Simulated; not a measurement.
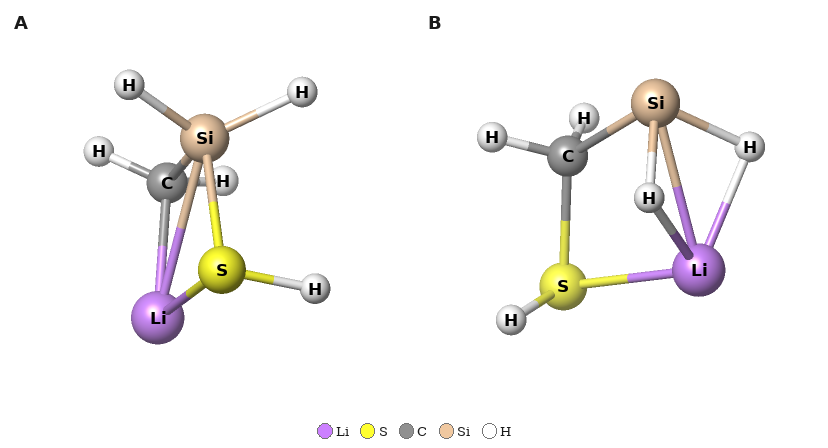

2 stationary structures of one formula. Geometries: PBE0-D4/def2-TZVP. Electronic energies: ωB97M-V/def2-TZVPP, without zero-point energy. No frequency run is at hand to confirm each as a minimum. Each is one conformer, not always the lowest.

### Rank them by energy, lowest first.

A is lowest; B lies 107.0 kJ/mol above it.

Run times: two timed runs behind this (wB97M-V/def2-TZVPP; inputs of 9 atoms) needed 5.5 s of wall time each, on 2 threads of Intel Xeon 6975P-C. The hosts were shared with other jobs. The program was a development build.
